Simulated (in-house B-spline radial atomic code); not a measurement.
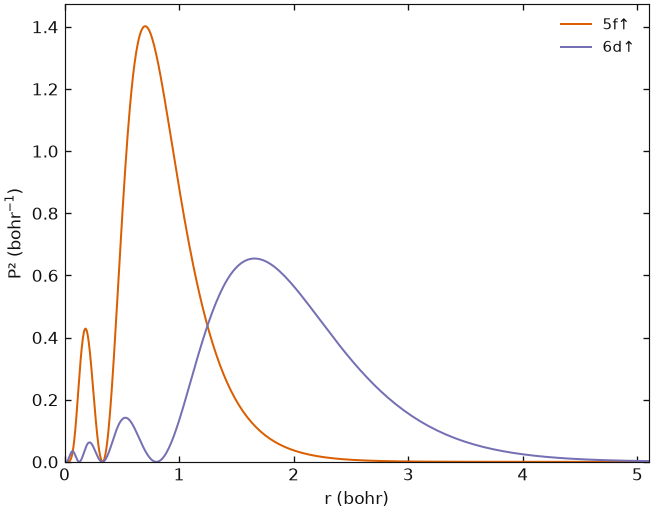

Sg³⁺ (Z = 106, 103 electrons); electrons: [Rn] 5f14 6d3 (high spin). All numbers are computed, not measured: scalar-relativistic (spin-free one-electron X2C) r2SCAN, spin-polarised, spherical fractional occupations, Fermi nucleus, basis-set limit (an in-house B-spline radial code). Radial functions and radii carry no picture-change correction.

The plot shows the radial probability densities P² of 6d up and 5f up.

> What does the plot show?

5f up: outer maximum at 0.704 bohr, ⟨r⟩ = 0.865 bohr, 1 node, eigenvalue −57.9 eV; 6d up: outer maximum at 1.66 bohr, ⟨r⟩ = 1.96 bohr, 3 nodes, eigenvalue −30.0 eV.

The calculation behind this took 1.2 s (wall time) on one thread (processor not recorded).
